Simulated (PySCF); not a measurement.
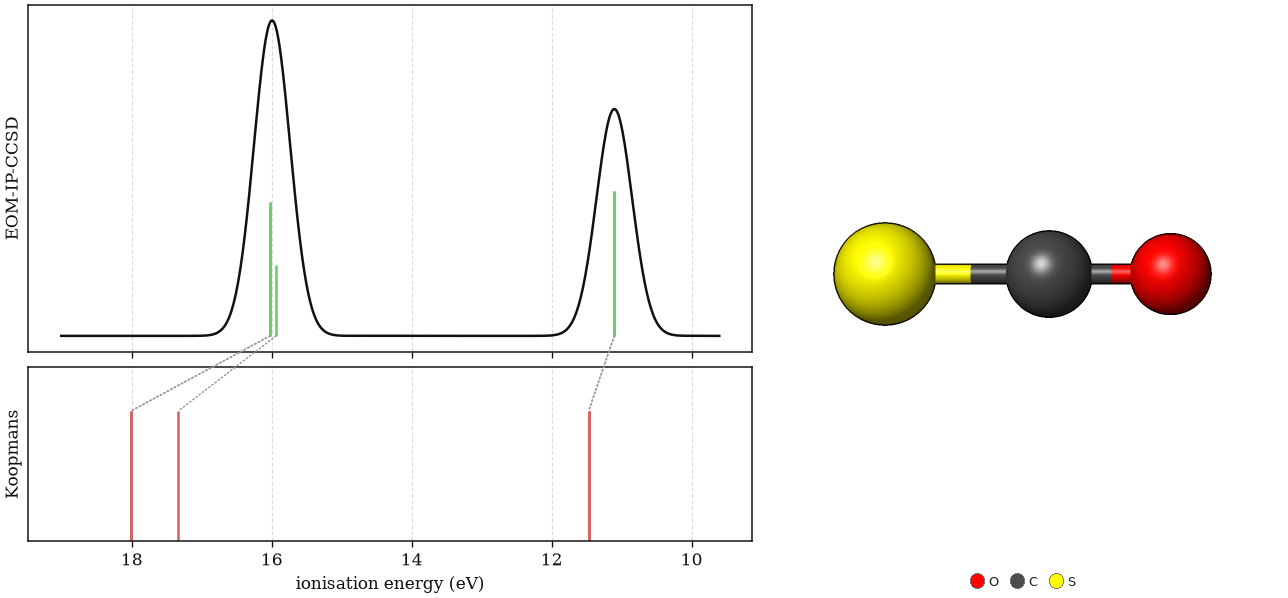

Valence photoelectron lines of OCS, SMILES O=C=S: vertical EOM-IP-CCSD/aug-cc-pVDZ (frozen core, PySCF 2.14.0, at a PBE0-D3(BJ)/def2-SVP geometry (no frequency check); 5 lines, one for each of the 5 highest orbitals, so a line of a deeper orbital can be missing among them) above, Hartree-Fock orbital energies with the sign turned below, non-relativistic; dotted lines join each line to its leading orbital. Stick heights are one-hole weights (summed over degenerate lines), not cross-sections; Gaussian width 0.60 eV.

### What is the first vertical ionisation energy, and how far is Koopmans' value off?

11.10 eV from the HOMO (with HOMO−1 within 0.05 eV); Koopmans gives 11.47 eV, 0.37 eV too high.

### List the lines.

| hole | EOM-IP-CCSD (eV) | Koopmans (eV) | one-hole weight |
| --- | --- | --- | --- |
| HOMO | 11.10 | 11.47 | 0.96 |
| HOMO-1 | 11.10 | 11.47 | 0.96 |
| HOMO-2 | 15.94 | 17.33 | 0.93 |
| HOMO-3 | 16.02 | 18.01 | 0.88 |
| HOMO-4 | 16.02 | 18.01 | 0.88 |

Caveats: small basis, so the lines can lie some tenths of an eV too low.

Cost: the PySCF run behind this (3 atoms in its input) needed 35 s on one thread of Arm Neoverse V2, with a peak memory of 0.42 GiB. The host was shared with other jobs.
